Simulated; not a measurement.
**C2H4OSi (SMILES OC#C[SiH3]) at RPA@PBE/cc-pVDZ**

What is the energy change on altering one bond length of C2H4OSi at RPA@PBE/cc-pVDZ? 

Program for the calculation: unnamed code.

73 further runs of the same task are left out: 73 set aside as unsound or not needed. Runs told in other sessions of the task aren't counted.

## (1) Starting point

The species is C2H4OSi (8 atoms), meant as a singlet with charge 0. As SMILES, `OC#C[SiH3]`. The shape is that of a PBE0-D4/def2-TZVP optimisation.

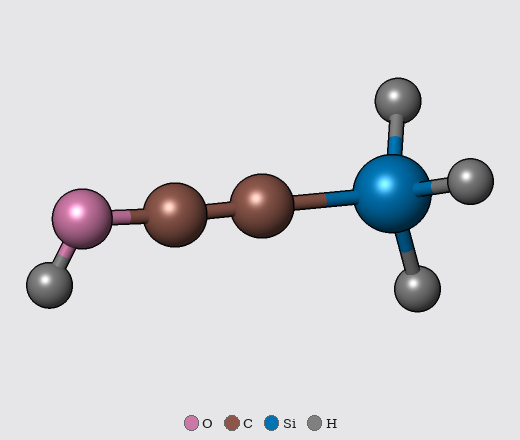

Viewed from a chosen angle; oxygen pink, carbon brown, silicon blue, hydrogen grey.

## (2) A single-point energy at RPA@PBE/cc-pVDZ

The input, molecule.yaml:

```yaml
crystal:
  periodic: [false, false, false]
  atoms:
    - {symbol: O, position_ang: [2.579200, 0.927900, 0.488100]}
    - {symbol: C, position_ang: [1.380900, 0.489600, 0.263100]}
    - {symbol: C, position_ang: [0.263000, 0.053700, 0.119800]}
    - {symbol: Si, position_ang: [-1.409600, -0.594800, -0.108400]}
    - {symbol: H, position_ang: [2.920800, 1.394400, -0.284700]}
    - {symbol: H, position_ang: [-2.349500, 0.046300, 0.846200]}
    - {symbol: H, position_ang: [-1.863400, -0.311200, -1.494000]}
    - {symbol: H, position_ang: [-1.429300, -2.063000, 0.114200]}
basis:
  gaussian:
    orbitals: cc-pVDZ
accuracy: high
hamiltonian:
  xc: {name: PBE}
correlation:
  method: rpa
  frozen_orbitals: {C: 1, H: 0, O: 1, Si: 5}
```

Command:

```console
$ dft run molecule.yaml --threads 1 --pin off --max-ram 2610MiB --events-out events.jsonl --progress --plain --runs-dir runs
```

Standard output:

```text
Warning: RAYON_NUM_THREADS=1 ignored (pool sized by the plan → 1); use --threads N
Functional definition: PBE
  name "PBE"
  parameter kappa = 0.804
  parameter beta = 0.06672455060314922
  exchange = pbe_x(kappa = kappa, mu = beta*pi^2/3)
  correlation = pbe_c(beta = beta)
1782 factors; integrals over basis functions are off by at most 3.8e-9 eV
mean field evaluation 1: about -12045.8216 eV, gradient 5.2e1 eV
mean field evaluation 2: about -12045.8114 eV, gradient 5.2e1 eV
mean field evaluation 4: about -12049.5894 eV, gradient 3.3e1 eV
mean field evaluation 8: about -12052.4356 eV, gradient 8.9e-2 eV
mean field evaluation 16: about -12052.4348 eV, gradient 1.6e-5 eV
mean field -12052.43479638 eV, -442.9188093333 hartree, gradient 2.6e-8 eV, S^2 0.000000; 0 other end points of the search recorded, 0 dependent functions left out
8 core orbitals not correlated: weight in the atoms' cores, before any rotation towards them, 1.000 or more for the frozen orbitals, at most 0.000 for the correlated occupied ones
reference -12020.77842271 eV, -441.7554590582 hartree; 11, 11 occupied and 61, 61 virtual orbitals, 1782 factors
Total energy: -12044.22101406 eV, -442.6169584004 hartree
```

Run time: 8.7 s. Hardware: 1 thread of Arm Neoverse V1, shared host; peak memory 0.26 GiB.

## (3) The distorted shape

The input, molecule.yaml:

```yaml
crystal:
  periodic: [false, false, false]
  atoms:
    - {symbol: O, position_ang: [2.758970, 0.993654, 0.521855]}
    - {symbol: C, position_ang: [1.380900, 0.489600, 0.263100]}
    - {symbol: C, position_ang: [0.263000, 0.053700, 0.119800]}
    - {symbol: Si, position_ang: [-1.409600, -0.594800, -0.108400]}
    - {symbol: H, position_ang: [3.100570, 1.460154, -0.250945]}
    - {symbol: H, position_ang: [-2.349500, 0.046300, 0.846200]}
    - {symbol: H, position_ang: [-1.863400, -0.311200, -1.494000]}
    - {symbol: H, position_ang: [-1.429300, -2.063000, 0.114200]}
basis:
  gaussian: {orbitals: cc-pVDZ}
hamiltonian: {xc: pbe}
correlation: {method: rpa, frozen_orbitals: {C: 1, H: 0, O: 1, Si: 5}}
accuracy: high
```

Command:

```console
$ dft run molecule.yaml --threads 1 --pin off --max-ram 2610MiB --events-out events.jsonl --progress --plain --runs-dir runs
```

Standard output:

```text
Warning: RAYON_NUM_THREADS=1 ignored (pool sized by the plan → 1); use --threads N
[... 6 set-up lines as earlier in the session ...]
1777 factors; integrals over basis functions are off by at most 3.7e-9 eV
mean field evaluation 1: about -12045.7650 eV, gradient 5.0e1 eV
mean field evaluation 2: about -12045.7544 eV, gradient 5.0e1 eV
mean field evaluation 4: about -12048.5735 eV, gradient 3.5e1 eV
mean field evaluation 8: about -12051.8709 eV, gradient 9.2e-2 eV
mean field evaluation 16: about -12051.8702 eV, gradient 4.9e-6 eV
mean field -12051.87017712 eV, -442.8980599583 hartree, gradient 3.5e-8 eV, S^2 0.000000; 0 other end points of the search recorded, 0 dependent functions left out
8 core orbitals not correlated: weight in the atoms' cores, before any rotation towards them, 1.000 or more for the frozen orbitals, at most 0.000 for the correlated occupied ones
reference -12019.98066030 eV, -441.7261418306 hartree; 11, 11 occupied and 61, 61 virtual orbitals, 1777 factors
Total energy: -12043.80408078 eV, -442.6016363851 hartree
```

It took 8.1 s on 1 thread of Arm Neoverse V1, shared host; peak memory 0.26 GiB.

## (4) What came out

At RPA@PBE/cc-pVDZ, 8 core orbitals frozen:

```
                                                         quantity          value
                                        first shape: total energy  -442.61696 Eh
                    first shape: RPA correlation energy (valence)     -861.5 mEh
                                    distorted shape: total energy  -442.60164 Eh
                distorted shape: RPA correlation energy (valence)     -875.5 mEh
energy change with the O1–C2 bond stretched from 1.296 to 1.490 Å       0.417 eV
```

With the O1–C2 bond stretched from 1.296 to 1.490 Å the energy rises by 0.42 eV (9.6 kcal/mol). The first shape isn't relaxed at this level, so the change isn't measured from a minimum.
